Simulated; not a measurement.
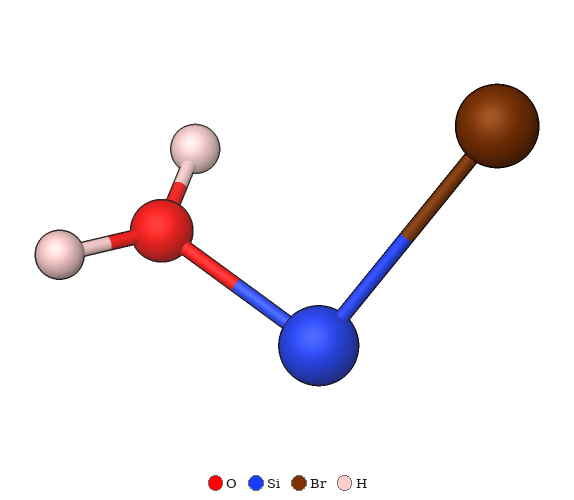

The picture shows the input geometry.

The calculation was set up as follows.

```yaml
crystal:
  periodic: [false, false, false]
  atoms:
    - {symbol: O, position_ang: [-0.985781, -0.638020, -0.574929]}
    - {symbol: Si, position_ang: [0.609950, -0.043263, -0.768273]}
    - {symbol: Br, position_ang: [1.464555, -0.500528, 1.521990]}
    - {symbol: H, position_ang: [-1.438896, -0.249211, 0.176614]}
    - {symbol: H, position_ang: [-1.217189, -1.351736, -1.189712]}
basis:
  gaussian: {orbitals: def2-SVPD}
total_charge: -1
hamiltonian: {xc: pbe, dispersion: d4}
relax: {f_tol: 0.03, max_steps: 250}
```

It was started with:

```sh
dft run in.yaml --threads 2 --pin off --events-out ev --progress --plain --max-ram 4352MiB
```

Output (its end):

```
mean field -79974.84882921 eV, -2939.0214855741 hartree, gradient 1.8e-5 eV, S^2 0.000000; 5 other end points of the search recorded, 0 dependent functions left out
the calculation of the forces begins
reference -79974.84887041 eV, -2939.0214870879 hartree; 30, 30 occupied and 74, 74 virtual orbitals, 980 factors
Total energy: -79974.94396255 eV, -2939.0249816595 hartree
Atom 0 at    -1.914937    -0.691982    -0.748903 Å, force    -0.010726     0.000473     0.016570 eV/Å
Atom 1 at     1.463019    -0.409696    -0.909729 Å, force    -0.000100     0.000459     0.003813 eV/Å
Atom 2 at     1.751047    -0.381364     1.487000 Å, force     0.000324     0.000045    -0.002992 eV/Å
Atom 3 at    -1.968579    -0.694145     0.224068 Å, force     0.007058     0.000341    -0.021396 eV/Å
Atom 4 at    -0.897911    -0.605570    -0.886746 Å, force     0.003444    -0.001318     0.004005 eV/Å
Dipole moment:     0.334205     0.029961     0.880526 e Å
```

The calculation behind this (5 atoms in its input) needed 58 s (wall time) on 2 threads of Arm Neoverse V1. The host was shared, and the program was a development build.
